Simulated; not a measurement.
# wB97X/3-21G run of SiH2 (SMILES [H][Si][H])

What is the electronic atomisation energy of SiH2 at wB97X/3-21G? 

Program for the calculation: unnamed code.

## 1. The system as given

SiH2: 3 atoms, total charge 0, spin state singlet. SMILES: `[H][Si][H]`. The shape is that of a GFN2-xTB optimisation.

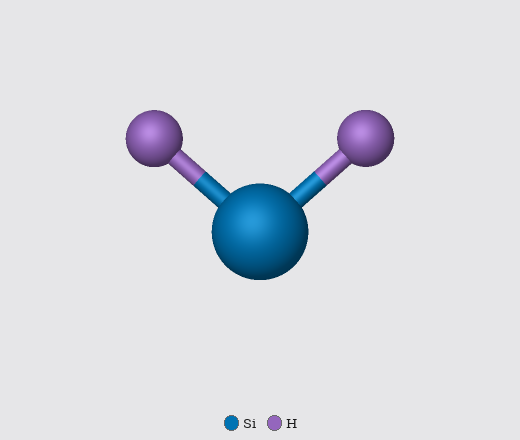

The structure, seen from a chosen angle (silicon blue, hydrogen purple).

## 2. The energy at wB97X/3-21G

molecule.yaml

```yaml
crystal:
  periodic: [false, false, false]
  atoms:
    - {symbol: Si, position_ang: [0.005220, -0.008160, -0.655700]}
    - {symbol: H, position_ang: [1.110230, -0.020010, 0.337410]}
    - {symbol: H, position_ang: [-1.115450, 0.028170, 0.318290]}
basis:
  gaussian: {orbitals: 3-21G.json}
accuracy: high
hamiltonian: {xc: {name: wB97X}}
```

The basis set 3-21G is read from a file made from the Basis Set Exchange's data (not shown).

Started as:

```console
$ dft run molecule.yaml --threads 1 --pin off --max-ram 2610MiB --events-out events.jsonl --progress --plain --runs-dir runs
```

The program printed:

```text
Warning: RAYON_NUM_THREADS=1 ignored (pool sized by the plan → 1); use --threads N
Functional definition: wB97X
  name "wB97X"
  parameter omega = 0.3/bohr
  parameter cx = 0.157706
  parameter cx1 = 0.726479
  parameter cx2 = 1.04760
  parameter cx3 = -5.70635
  parameter cx4 = 13.2794
  parameter css1 = -4.33879
  parameter css2 = 18.2308
  parameter css3 = -31.7430
  parameter css4 = 17.2901
  parameter cos1 = 2.37031
  parameter cos2 = -11.3995
  parameter cos3 = 6.58405
  parameter cos4 = -3.78132
  exchange = spin_sum(e_x_unif_sr(omega)*poly(b97_u_x, 1 - cx, cx1, cx2, cx3, cx4)) + cx*exact_x_sr(omega)
      + exact_x_lr(omega)
  correlation = spin_sum(e_c_pw_same_spin*poly(b97_u_same, 1, css1, css2, css3, css4))
      + integral(e_c_pw_opposite_spin*poly(b97_u_opposite, 1, cos1, cos2, cos3, cos4))
330 factors; integrals over basis functions are off by at most 2.8e-9 eV
138 factors; integrals over basis functions are off by at most 7.8e-10 eV
mean field evaluation 1: about -7865.3691 eV, gradient 3.8e0 eV
mean field evaluation 2: about -7865.4419 eV, gradient 8.8e-1 eV
mean field evaluation 4: about -7865.4399 eV, gradient 2.3e-1 eV
mean field evaluation 8: about -7865.4402 eV, gradient 1.2e-3 eV
mean field evaluation 16: about -7865.4402 eV, gradient 2.2e-8 eV
mean field -7865.44022224 eV, -289.0495967804 hartree, gradient 5.6e-9 eV, S^2 0.000000; 0 other end points of the search recorded, 0 dependent functions left out
reference -7865.44022039 eV, -289.0495967125 hartree; 8, 8 occupied and 9, 9 virtual orbitals, 330 factors
Total energy: -7865.44022039 eV, -289.0495967125 hartree
```

Wall time 2.2 s (1 thread of Arm Neoverse V1, shared host); peak memory 0.16 GiB.

## 3. The H atom, same level

input.yaml

```yaml
crystal:
  periodic: [false, false, false]
  atoms:
    - symbol: H
      position_ang: [0.000000, 0.000000, 0.000000]
basis:
  gaussian:
    orbitals: 3-21G.json
hamiltonian:
  xc: {name: wB97X}
accuracy: high
magnetization:
  spin_polarized: true
  initial_magnetization: 1
```

The basis set 3-21G is read from a file made from the Basis Set Exchange's data (not shown).

Run the same way, it converges to -0.49652 Eh (log not shown).

## 4. The Si atom, same level

run.yaml

```yaml
crystal:
  periodic: [false, false, false]
  atoms:
    - {symbol: Si, position_ang: [0.000000, 0.000000, 0.000000]}
basis:
  gaussian: {orbitals: 3-21G.json}
magnetization: {spin_polarized: true, initial_magnetization: 2}
hamiltonian: {xc: {name: wB97X}}
accuracy: high
```

The basis set 3-21G is read from a file made from the Basis Set Exchange's data (not shown).

Run the same way, it converges to -287.83596 Eh (log not shown).

## 5. What came out

At wB97X/3-21G:

| quantity | value |
| --- | --- |
| molecule: total energy | -289.04960 Eh |
| H atom: total energy | -0.49652 Eh |
| H atom: ⟨S²⟩ | 0.750 |
| Si atom: total energy | -287.83596 Eh |
| Si atom: ⟨S²⟩ | 2.001 |
| electronic atomisation energy | 6.003 eV |

What this shows: Taking the molecule apart into free atoms costs 6.00 eV (138 kcal/mol), before zero-point energy and without spin-orbit coupling. The basis has no polarisation functions, which makes bonds too weak.
